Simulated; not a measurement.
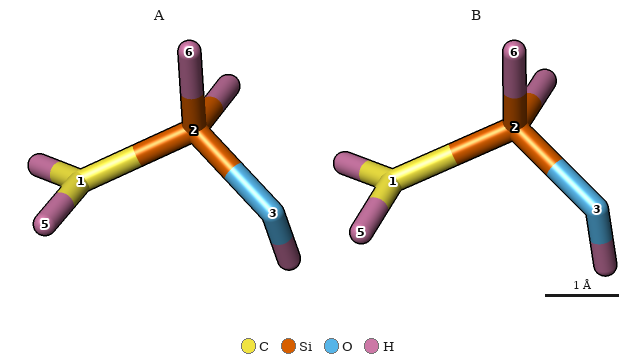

Two geometries of CH5OSi (multiplicity 2) (coarse preliminary run), drawn at one scale. One is the start of a relaxation, the other its converged end. Style: stick. Shown face on.

Method: UKS PBE-D4/def2-SVP. (force threshold 0.03 eV/Å; at most 200 steps)

**Which geometry has the lower energy?**

Structure B is the relaxed one. The start comes from a force field. Over 5 geometry steps the energy falls by 0.336 eV. The largest force component goes from 2.6 to 0.023 eV/Å. The atom that moves furthest after the best rigid fit is an H atom (0.16 Å). Largest moves by element: H 0.16 Å, O 0.13 Å, C 0.07 Å, Si 0.07 Å. Among the contacts that change: C–Si 1.740 → 1.857 Å, H–O 0.922 → 0.973 Å, O–Si 1.649 → 1.688 Å, C–H 1.081 → 1.104 Å. Bond angles that change, for instance: O–Si–H 110.1° → 103.7°, O–Si–H 108.3° → 112.3°, H–C–H 117.9° → 114.6°.

Time and hardware: the run behind this (8 atoms in its input) took 7.5 s (wall time) on 2 threads (processor not recorded). The program was a development build.
